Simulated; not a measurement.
## Phonons of VGeB in the AlB2 type

The plan: relax VGeB in the AlB2 type, check its phonons, and, if the lattice is stable, compute its Eliashberg function and ρ(T).

Method: DFT PBEsol, scalar-relativistic, plane waves, PAW; PAW set soft_1.

The structure was built from a prototype and need not be the compound's stable phase.

### 1. The structure

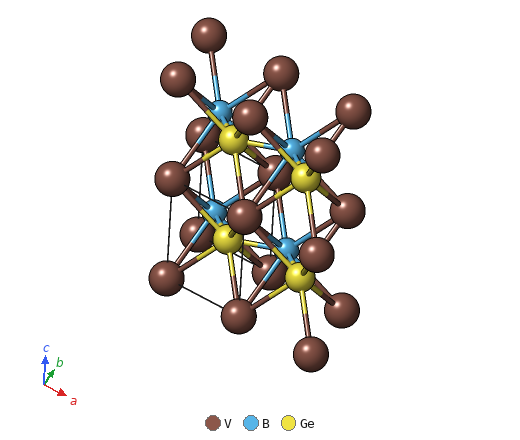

The cell as given, from a free direction (vanadium brown, boron blue, germanium yellow). 2×1×2 cells are drawn. Some periodic images of atoms are drawn too.

### 2. Rough relaxation

The start is far from rest, so a relaxation with loose thresholds does the first part.

input.yaml reads:

```yaml
crystal:
  lattice:
    - [3.62657, 0.0, 0.0]
    - [-1.81328, 3.1407, 0.0]
    - [0.0, 0.0, 3.8079]
  atoms:
    - { symbol: V, position: [0.0, 0.0, 0.0] }
    - { symbol: B, position: [0.33333333, 0.66666667, 0.5] }
    - { symbol: Ge, position: [0.66666667, 0.33333333, 0.5] }
kpoints:
  mp_grid: { grid: [6, 6, 6] }
hamiltonian:
  xc: pbesol
  pseudopotentials: { kind: paw, paw: { folder: soft_1 }, xc_functional: pbe }
scf:
  occupations: { method: gaussian, width: 0.1 }
output:
  forces: true
  stress: true
  eigenvalues: true
relax:
  adjacent_minimum: "off"
  f_tol: 0.05
  max_steps: 80
  cell: { stress_tol: 0.5 }
```

Command:

```console
$ dft run input.yaml --threads 4 --pin off --max-ram 12288MiB --backend cpu --events-out ev --progress --plain --runs-dir out
```

Numbers of over 12 decimals in the logs are rounded to 6 here.

What it wrote:

```text
The last accepted step is kept in <dir> (removed where the run ends without a failure and the disk answers)
Engine: dft, aarch64-unknown-linux-gnu
Pseudopotentials: kind: paw
Pseudopotential: V, paw, valence charge 13, recommended cutoff 420 eV (normal), soft_1/V.paw
Pseudopotential: B, paw, valence charge 3, recommended cutoff 420 eV (normal), soft_1/B.paw
Pseudopotential: Ge, paw, valence charge 14, recommended cutoff 420 eV (normal), soft_1/Ge.paw
Functional definition: PBEsol
  exchange = pbesol_x
  correlation = pbesol_c
Crystal: 3 atoms, lattice volume = 43.372 Å³
Basis set: ecut = 420 eV, 841 PW (Γ), exchange–correlation on 50×50×54 points (8 copies of the dense FFT grid, shifted against one another)
Bands: 19, of which v1, the nominal top of the filled ones, is band 15 counted from 1 (14 counted from 0)
Symmetry: 12 space group operations
Space group: P-6m2 (ITA 187), of the structure as read, at distance tolerance 3.5e-5 Å
k-points: 28 of 216 (time reversal used)
Non-local potential: V, projectors of the file, l = 0: 3, l = 1: 2, l = 2: 3, l = 3: 1
Non-local potential: B, projectors of the file, l = 0: 2, l = 1: 2, l = 2: 1
Non-local potential: Ge, projectors of the file, l = 0: 2, l = 1: 2, l = 2: 3, l = 3: 1
PAW form: soft (Blöchl's): semilocal exchange-correlation on the pseudo side does not see the compensation charge
PAW frozen core: V, regenerated for the run's functional, and the local potential with it (the file was generated under x = pbe(κ = 0.804, μ = 0.219515), c = pbe(β = 0.066725))
PAW frozen core: B, regenerated for the run's functional, and the local potential with it (the file was generated under x = pbe(κ = 0.804, μ = 0.219515), c = pbe(β = 0.066725))
PAW frozen core: Ge, regenerated for the run's functional, and the local potential with it (the file was generated under x = pbe(κ = 0.804, μ = 0.219515), c = pbe(β = 0.066725))
PAW one-centre angular grid: V, 590 points (default); XC on 64 Gauss nodes
PAW one-centre angular grid: B, 110 points (default); XC on 64 Gauss nodes
PAW one-centre angular grid: Ge, 590 points (default); XC on 64 Gauss nodes
Initial density: superposition of atomic densities (chi_scale 0.1, normalization cell, long waves kept (reshape's long-wave potential 0.00 eV rms))
Initial wavefunctions: pseudopotential atomic-orbital guess
Functional: x = pbesol(κ = 0.804, μ = 0.123457), c = pbesol(β = 0.046)
SCF iter   1: F=—  HF=-7289.783356 eV  |F-HF|=—  |Δ(HF+E_count)|=         —  Δρ=4.66e-2  dr2=1.11e0  ethr=3.10e-3  ⟨swp⟩=4.0  Hψ=2069  notcnv=0
preconditioner: auto → none  [metal: Δε(μ)=0.026 eV  Ē_g=13.792 eV  σ=0.100 eV  W_gap=0.14  n_scr=8 (ndim 8)  ℏωp=26.4 eV  f_vac=0.000  D(μ)=4.70/eV (n_scr^D=70)  sad-step TF]
SCF iter   2: F=—  HF=-7289.597942 eV  |F-HF|=—  |Δ(HF+E_count)|=   1.85e-1  Δρ=2.74e-2  dr2=3.63e-1  ethr=3.10e-3  ⟨swp⟩=2.6  Hψ=978  notcnv=0
SCF iter   3: F=—  HF=-7289.524151 eV  |F-HF|=—  |Δ(HF+E_count)|=   7.38e-2  Δρ=6.41e-3  dr2=1.21e-2  ethr=1.21e-3  ⟨swp⟩=2.0  Hψ=952  notcnv=0
SCF iter   4: F=—  HF=-7289.512415 eV  |F-HF|=—  |Δ(HF+E_count)|=   1.17e-2  Δρ=1.29e-3  dr2=4.26e-4  ethr=4.04e-5  ⟨swp⟩=2.0  Hψ=992  notcnv=0
SCF iter   5: F=—  HF=-7289.512725 eV  |F-HF|=—  |Δ(HF+E_count)|=   3.10e-4  Δρ=9.06e-4  dr2=1.90e-4  ethr=1.42e-6  ⟨swp⟩=2.0  Hψ=926  notcnv=0
SCF iter   6: F=—  HF=-7289.512747 eV  |F-HF|=—  |Δ(HF+E_count)|=   2.22e-5  Δρ=3.76e-4  dr2=3.26e-5  ethr=6.34e-7  ⟨swp⟩=2.3  Hψ=803  notcnv=0
SCF iter   7: F=—  HF=-7289.512762 eV  |F-HF|=—  |Δ(HF+E_count)|=   1.50e-5  Δρ=4.79e-5  dr2=4.05e-7  ethr=1.09e-7  ⟨swp⟩=2.8  Hψ=946  notcnv=0
SCF iter   8: F=-7289.512762 eV  HF=-7289.512762 eV  |F-HF|=2.09e-8  |Δ(HF+E_count)|=   2.12e-7  Δρ=6.10e-6  dr2=1.53e-8  ethr=3.33e-10  ⟨swp⟩=4.9  Hψ=2057  notcnv=0
SCF 1 converged in 8 iterations: F = -7289.512762 eV  dr2 = 1.53e-8
  greatest PAW one-centre occupation: 0.999 electrons in one spin orbital (limit 2), on the V atom at site 0 (counted from 0), in its partial waves of l = 0
relax step   1: F+E_penalty+E_count = -7289.51276183 eV  Δ(F+E_penalty+E_count) = +0.000e0 eV  max|allowed force component| = 1.480e-16 eV/Å  Δτ_max = 0.0000 Å  P = -22.756 GPa  Ω = 43.372 Å³  (8 SCF iters, dr2 threshold 1.00e-7 eV, accepted)
Crystal: 3 atoms, lattice volume = 39.104 Å³
Basis set: ecut = 420 eV, 763 PW (Γ), exchange–correlation on 50×50×54 points (8 copies of the dense FFT grid, shifted against one another)
Initial density: handed on by an earlier stage of this run
Initial wavefunctions: those handed on with the density
iter 1 solved again at ethr=9.70e-5 eV; its pass at ethr=3.10e-3 eV (dr2=2.91e-2 eV) is discarded
SCF iter   1: F=—  HF=-7290.051015 eV  |F-HF|=—  |Δ(HF+E_count)|=         —  Δρ=7.28e-3  dr2=2.98e-2  ethr=9.70e-5  ⟨swp⟩=1.0  Hψ=2970  notcnv=0
preconditioner: auto → none  [metal: Δε(μ)=0.030 eV  Ē_g=15.433 eV  σ=0.100 eV  W_gap=0.17  n_scr=8 (ndim 8)  ℏωp=27.9 eV  f_vac=0.000  D(μ)=3.73/eV (n_scr^D=58)]
SCF iter   2: F=—  HF=-7290.043314 eV  |F-HF|=—  |Δ(HF+E_count)|=   7.70e-3  Δρ=2.09e-3  dr2=1.23e-3  ethr=9.70e-5  ⟨swp⟩=2.0  Hψ=760  notcnv=0
SCF iter   3: F=—  HF=-7290.043208 eV  |F-HF|=—  |Δ(HF+E_count)|=   1.06e-4  Δρ=6.40e-4  dr2=8.55e-5  ethr=4.10e-6  ⟨swp⟩=2.0  Hψ=812  notcnv=0
SCF iter   4: F=—  HF=-7290.043244 eV  |F-HF|=—  |Δ(HF+E_count)|=   3.57e-5  Δρ=2.29e-4  dr2=7.76e-6  ethr=2.85e-7  ⟨swp⟩=2.0  Hψ=811  notcnv=0
SCF iter   5: F=—  HF=-7290.043252 eV  |F-HF|=—  |Δ(HF+E_count)|=   7.38e-6  Δρ=3.80e-5  dr2=2.32e-7  ethr=2.59e-8  ⟨swp⟩=2.1  Hψ=787  notcnv=0
SCF iter   6: F=-7290.043251 eV  HF=-7290.043251 eV  |F-HF|=2.44e-8  |Δ(HF+E_count)|=   6.11e-8  Δρ=1.26e-5  dr2=3.35e-8  ethr=7.74e-10  ⟨swp⟩=5.0  Hψ=2073  notcnv=0
SCF 2 converged in 6 iterations: F = -7290.043251 eV  dr2 = 3.35e-8
relax step   2: F+E_penalty+E_count = -7290.04325146 eV  Δ(F+E_penalty+E_count) = -5.305e-1 eV  max|allowed force component| = 1.742e-16 eV/Å  Δτ_max = 0.0000 Å  P = -14.650 GPa  Ω = 39.104 Å³  energy of the carried Pulay correction = +2.365e-3 eV  (6 SCF iters, dr2 threshold 3.00e-7 eV, accepted)
Crystal: 3 atoms, lattice volume = 35.816 Å³
Basis set: ecut = 420 eV, 677 PW (Γ), exchange–correlation on 50×50×54 points (8 copies of the dense FFT grid, shifted against one another)
iter 1 solved again at ethr=4.88e-5 eV; its pass at ethr=3.10e-3 eV (dr2=1.46e-2 eV) is discarded
SCF iter   1: F=—  HF=-7290.297695 eV  |F-HF|=—  |Δ(HF+E_count)|=         —  Δρ=5.63e-3  dr2=1.50e-2  ethr=4.88e-5  ⟨swp⟩=1.1  Hψ=2979  notcnv=0
preconditioner: auto → none  [metal: Δε(μ)=0.052 eV  Ē_g=15.747 eV  σ=0.100 eV  W_gap=0.29  n_scr=8 (ndim 8)  ℏωp=29.1 eV  f_vac=0.000  D(μ)=3.17/eV (n_scr^D=28)]
SCF iter   2: F=—  HF=-7290.292988 eV  |F-HF|=—  |Δ(HF+E_count)|=   4.71e-3  Δρ=1.71e-3  dr2=4.69e-4  ethr=4.88e-5  ⟨swp⟩=2.0  Hψ=751  notcnv=0
SCF iter   3: F=—  HF=-7290.292958 eV  |F-HF|=—  |Δ(HF+E_count)|=   3.03e-5  Δρ=6.01e-4  dr2=6.99e-5  ethr=1.56e-6  ⟨swp⟩=2.1  Hψ=849  notcnv=0
SCF iter   4: F=—  HF=-7290.292996 eV  |F-HF|=—  |Δ(HF+E_count)|=   3.80e-5  Δρ=1.95e-4  dr2=4.88e-6  ethr=2.33e-7  ⟨swp⟩=2.1  Hψ=831  notcnv=0
SCF iter   5: F=—  HF=-7290.293002 eV  |F-HF|=—  |Δ(HF+E_count)|=   6.12e-6  Δρ=3.38e-5  dr2=1.76e-7  ethr=1.63e-8  ⟨swp⟩=2.0  Hψ=835  notcnv=0
SCF iter   6: F=-7290.293002 eV  HF=-7290.293002 eV  |F-HF|=1.59e-8  |Δ(HF+E_count)|=   1.56e-7  Δρ=1.11e-5  dr2=2.43e-8  ethr=5.86e-10  ⟨swp⟩=5.0  Hψ=2142  notcnv=0
SCF 3 converged in 6 iterations: F = -7290.293002 eV  dr2 = 2.43e-8
relax step   3: F+E_penalty+E_count = -7290.29300159 eV  Δ(F+E_penalty+E_count) = -2.498e-1 eV  max|allowed force component| = 3.331e-16 eV/Å  Δτ_max = 0.0000 Å  P = -4.484 GPa  Ω = 35.816 Å³  energy of the carried Pulay correction = +4.340e-3 eV  (6 SCF iters, dr2 threshold 3.00e-7 eV, accepted)
[...]
relax step   4: F+E_penalty+E_count = -7290.36607986 eV  Δ(F+E_penalty+E_count) = -7.308e-2 eV  max|allowed force component| = 2.606e-16 eV/Å  Δτ_max = 0.0000 Å  P = +1.480 GPa  Ω = 34.055 Å³  energy of the carried Pulay correction = +5.405e-3 eV  (6 SCF iters, dr2 threshold 3.00e-7 eV, accepted)
[...]
relax step   5: F+E_penalty+E_count = -7290.37033778 eV  Δ(F+E_penalty+E_count) = -4.258e-3 eV  max|allowed force component| = 2.020e-16 eV/Å  Δτ_max = 0.0000 Å  P = +0.500 GPa  Ω = 34.100 Å³  energy of the carried Pulay correction = +5.346e-3 eV  (6 SCF iters, dr2 threshold 3.00e-7 eV, accepted)
[...]
relax step   6: F+E_penalty+E_count = -7290.37041519 eV  Δ(F+E_penalty+E_count) = -7.741e-5 eV  max|allowed force component| = 1.141e-16 eV/Å  Δτ_max = 0.0000 Å  P = -0.023 GPa  Ω = 34.197 Å³  energy of the carried Pulay correction = +5.281e-3 eV  (6 SCF iters, dr2 threshold 3.00e-7 eV, accepted)
Basis set: ecut = 420 eV, 653 PW (Γ), exchange–correlation on 48×48×48 points (8 copies of the dense FFT grid, shifted against one another)
Initial wavefunctions: pseudopotential atomic-orbital guess (no wavefunctions were taken with the density)
iter 1 solved again at ethr=3.22e-8 eV; its pass at ethr=3.10e-3 eV (dr2=9.65e-6 eV) is discarded
SCF iter   1: F=—  HF=-7290.366606 eV  |F-HF|=—  |Δ(HF+E_count)|=         —  Δρ=2.94e-4  dr2=3.39e-6  ethr=3.22e-8  ⟨swp⟩=3.0  Hψ=3521  notcnv=0
preconditioner: auto → none  [metal: Δε(μ)=0.024 eV  Ē_g=16.097 eV  σ=0.100 eV  W_gap=0.13  n_scr=8 (ndim 8)  ℏωp=29.8 eV  f_vac=0.000  D(μ)=3.50/eV (n_scr^D=46)]
SCF iter   2: F=—  HF=-7290.366600 eV  |F-HF|=—  |Δ(HF+E_count)|=   6.05e-6  Δρ=1.57e-4  dr2=1.35e-6  ethr=1.13e-8  ⟨swp⟩=2.0  Hψ=925  notcnv=0
SCF iter   3: F=—  HF=-7290.366600 eV  |F-HF|=—  |Δ(HF+E_count)|=   2.89e-7  Δρ=2.55e-5  dr2=9.83e-8  ethr=4.52e-9  ⟨swp⟩=2.0  Hψ=855  notcnv=0
SCF iter   4: F=—  HF=-7290.366600 eV  |F-HF|=—  |Δ(HF+E_count)|=   7.80e-8  Δρ=4.92e-6  dr2=5.24e-9  ethr=3.28e-10  ⟨swp⟩=2.0  Hψ=845  notcnv=0
iter 5 did not close the SCF: its close was put off for the readings that it lacked (scf_convergence_deferred on its scf_iter line)
SCF iter   5: F=-7290.366600 eV  HF=-7290.366600 eV  |F-HF|=1.96e-10  |Δ(HF+E_count)|=  1.63e-10  Δρ=1.97e-6  dr2=4.95e-10  ethr=1.75e-11  ⟨swp⟩=2.1  Hψ=837  notcnv=0
SCF iter   6: F=-7290.366600 eV  HF=-7290.366600 eV  |F-HF|=3.37e-11  |Δ(HF+E_count)|=  2.91e-10  Δρ=4.53e-7  dr2=4.42e-11  ethr=1.65e-12  ⟨swp⟩=1.0  Hψ=1615  notcnv=0
SCF 7 converged in 6 iterations: F = -7290.366600 eV  dr2 = 4.42e-11
relax step   7: F+E_penalty+E_count = -7290.36660033 eV  Δ(F+E_penalty+E_count) = +3.815e-3 eV  max|allowed force component| = 1.141e-16 eV/Å  Δτ_max = 0.0000 Å  P = -0.061 GPa  Ω = 34.197 Å³  stress off target by 6.64e-2 GPa  SCF on the basis re-selected at this cell (its energy is not comparable with the rows above)  (6 SCF iters)
basis re-selected at this cell: Δ(F+E_penalty+E_count) = +3.815e-3 eV, ΔP = -0.038 GPa vs the last step (what re-selecting the basis moved, of the pressure what is left beyond the Pulay correction that the steps carried, after the strain that the cell walked since its last selection, with what the two solves' SCF thresholds leave and, on support functions, any second-order correction that the steps lacked; it is no measure of the basis error at this ecutwfc). The dense FFT grid was sized anew with the basis: this SCF ran on 24×24×24 points, the steps before it on 25×25×27, so part of this shift can come from that change (see relax.cell in the input reference). [rest of the remark cut]
SCF converged after 6 iterations
Free energy (F): -7290.366600 eV
Harris-Foulkes:  -7290.366600 eV  (|F-HF|=3.37e-11)
Internal energy: -7290.349111 eV  (E = F + TS)
E sigma→0 (E₀):  -7290.357856 eV
Entropy (-TS):   -0.017489 eV (-5.830 meV/atom)
Fermi energy:    16.159665 eV
--- Per-component energies (eV) ---
  E_band       = -197.721090
  E_kinetic    = 442.188658
  E_local      = -2903.083167  (includes V_loc(G=0)·N_el)
  E_nonlocal   = 317.121953
  E_hartree    = 1356.211336
  E_xc         = -219.100763
  E_vxc        = -250.463208  (∫ρ·V_xc dr)
  E_paw        = -3152.092935  (= ΣΔE_a)
  E_vpaw       = -515.909027  (= ΣTr[D̂ρ^β])
  E_aug_tail   = 0.001062  (compensation charges beyond the density's cutoff)
  E_ewald      = -3132.677583
  E_core_change = 1.082328  (= ΣΔE_core)
  E_smearing   = -0.017489  (= −TS)
  E_closure    = -0.000000  (closes the sum)
  Σ components = -7290.366600   (vs F -7290.366600, Δ=0.00e0)
--- Forces (eV/Å), atoms counted from 1 ---
  atom   1  V     -0.00000000     0.00000000     0.00000000
  atom   2  B      0.00000000     0.00000000    -0.00000000
  atom   3  Ge     0.00000000    -0.00000000     0.00000000
  max |Σ_I F_I| component: 7.40e-17 eV/Å
--- Stress (GPa, compression-positive) ---
       -0.057857       0.000000       0.000000
        0.000000      -0.057857       0.000000
        0.000000       0.000000      -0.066383
  P = ⅓ Tr σ = -0.0607 GPa (-0.607 kbar)
--- Band table (eV; the first three rows and the last of 28) ---
  k-point 0: bands = [... 11 lower, 11.9466, 13.5442, 14.0961, 16.1384, 16.1384, 17.1314, 17.6261, 17.6261]
  k-point 1: bands = [... 11 lower, 12.2587, 12.2587, 15.2081, 15.2548, 15.2548, 17.4076, 17.5646, 17.5646]
  k-point 2: bands = [... 11 lower, 13.1324, 13.1324, 14.3398, 14.3398, 16.3425, 16.3425, 16.3459, 18.2217]
  k-point 27: bands = [... 11 lower, 9.5396, 11.2358, 11.8996, 16.6778, 17.3879, 17.4729, 17.5790, 17.7716]
--- Relaxed structure (6 steps of the walk, 6 accepted, 1 SCFs on fresh bases) ---
  F+E_penalty+E_count = -7290.36660033 eV   max|allowed force component| = 1.141e-16 eV/Å   (the final SCF, on the basis selected at the relaxed cell)
  cell:  # Å, volume = 34.1969 Å³
    - [3.503270, -2.7886054308175806e-6, -1.2687160552165373e-17]
    - [-1.751633, 3.033922, 6.343571530102275e-18]
    - [-1.3321527535771624e-17, 0, 3.217426]
  atoms:
    - { symbol: V, position: [0, 0, 0] }
    - { symbol: B, position: [0.333333, 0.666667, 0.500000] }
    - { symbol: Ge, position: [0.666667, 0.333333, 0.500000] }
```

It took 6.5 s on 4 threads of Arm Neoverse V1, shared host; peak memory 0.36 GiB.

This run has no spin polarisation, although V can carry a moment.

The steps of the relaxation:

```tsv
step	energy less that of the first step (eV)	largest force component (eV/Å)	pressure (GPa)	volume (Å³)
1	0.0000	0.0000	-22.76	43.37
2	-0.5305	0.0000	-14.65	39.10
3	-0.7802	0.0000	-4.48	35.82
4	-0.8533	0.0000	1.48	34.06
5	-0.8576	0.0000	0.50	34.10
6	-0.8577	0.0000	-0.02	34.20
7*	-0.8538	0.0000	-0.06	34.20
```

Relaxation steps marked * repeat the geometry before them on a plane-wave basis chosen anew for their cell, so energy and pressure can jump there.

Forces are held to the 12 operations that the run works with; a distortion that breaks them can't arise in this run.

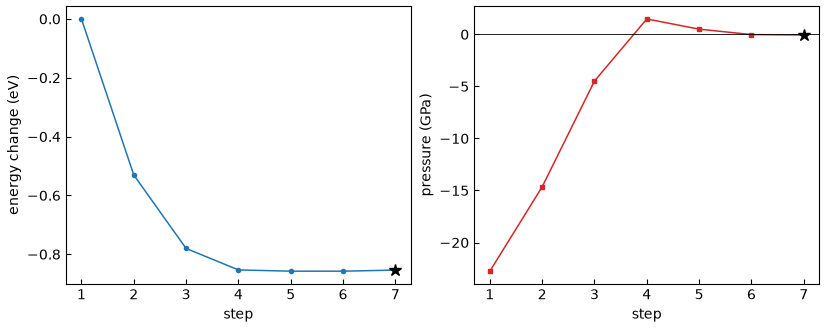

Energy and pressure along the relaxation. Stars mark steps on a basis chosen anew.

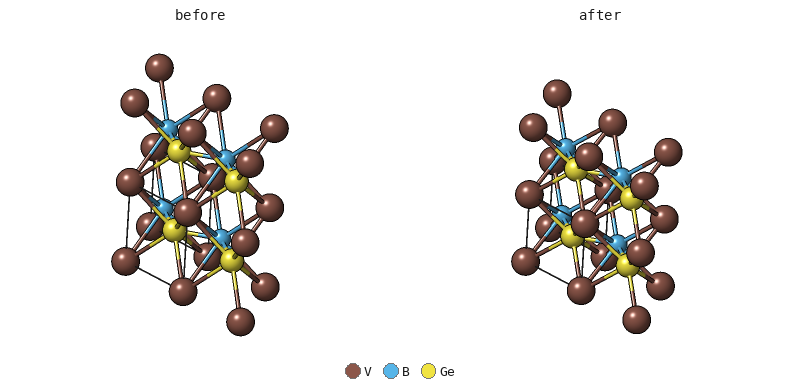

The structure before and after the relaxation, drawn at the same scale.

```tsv
cell as run	before	after	change
a (Å)	3.627	3.503	-3.4 %
b (Å)	3.627	3.503	-3.4 %
c (Å)	3.808	3.217	-15.5 %
volume (Å³/atom)	14.46	11.40	-21.2 %
```

Final coordinates:

```xyz
3
Lattice="3.5033 0.0000 0.0000 -1.7516 3.0339 0.0000 0.0000 0.0000 3.2174" Properties=species:S:1:pos:R:3 pbc="T T T"
V     0.0000    0.0000    0.0000
B     0.0000    2.0226    1.6087
Ge    1.7516    1.0113    1.6087
```

Numbers from this step:

* pressure: -0.06070 GPa
* volume per atom: 11.40 Å³/atom
* metallic on mesh: yes
* gap on the k-mesh: 0 eV

The largest force is now zero by symmetry and the largest stress component 0.066 GPa.

### 3. Relaxing cell and atoms

Lattice constant and positions set the bands and the force constants, so the cell is relaxed first.

input.yaml, the sections that differ from step 2:

```yaml
crystal:
  lattice:
    - [3.5032702058, -2.7886e-06, 0.0]
    - [-1.7516326879, 3.0339223888, 0.0]
    - [0.0, 0.0, 3.2174258936]
  atoms:
    - { symbol: V, position: [0.0, 0.0, 0.0] }
    - { symbol: B, position: [0.3333333333, 0.6666666667, 0.5] }
    - { symbol: Ge, position: [0.6666666667, 0.3333333333, 0.5] }
kpoints:
  mp_grid: { grid: [9, 9, 10] }
relax:
  adjacent_minimum: "off"
  f_tol: 0.005
  max_steps: 80
  cell: { stress_tol: 0.05 }
# hamiltonian, scf, output: as in step 2
```

What it wrote:

```text
[the first part of the log is left out]
  E_paw        = -3152.136498  (= ΣΔE_a)
  E_vpaw       = -515.989205  (= ΣTr[D̂ρ^β])
  E_aug_tail   = 0.001054  (compensation charges beyond the density's cutoff)
  E_ewald      = -3133.660642
  E_core_change = 1.082328  (= ΣΔE_core)
  E_smearing   = -0.013570  (= −TS)
  E_closure    = 0.000000  (closes the sum)
  Σ components = -7290.378385   (vs F -7290.378385, Δ=0.00e0)
[...]
--- Stress (GPa, compression-positive) ---
       -0.001014       0.000000       0.000000
        0.000000      -0.001014       0.000000
        0.000000       0.000000       0.001434
  P = ⅓ Tr σ = -0.0002 GPa (-0.002 kbar)
--- Band table (eV; the first three rows and the last of 72) ---
[...]
--- Relaxed structure (3 steps of the walk, 3 accepted, 1 SCFs on fresh bases) ---
[...]
cell:  # Å, volume = 34.1653 Å³
    - [3.499985, -2.7859858036805808e-6, 0.0]
    - [-1.749990, 3.031077, 0.0]
    - [0.0, 0.0, 3.220488]
  atoms:
    - { symbol: V, position: [0, 0, 0.0] }
    - { symbol: B, position: [0.333333, 0.666667, 0.500000] }
    - { symbol: Ge, position: [0.666667, 0.333333, 0.500000] }
```

The job ended after 6.8 s (4 threads; peak memory 0.41 GiB).

Little changed from the start: no atom moved by 0.005 Å and no cell edge by 0.1 %.

Numbers from this step:

| Property | Result |
| --- | --- |
| pressure | -1.98e-4 GPa |
| volume per atom | 11.39 Å³/atom |

The largest force is now zero by symmetry and the largest stress component 0.0014 GPa.

[end of part 1 of 3]

[Logs are printed without paths, hosts, clocks, repeated set-up lines and the standing remarks that a program may print on its own settings, such as how far it seeks lower states.]

[Hosts, paths, dates, database ids (printed as entryN), source tags and the programs' standing remarks are cut or masked in the printed files.]
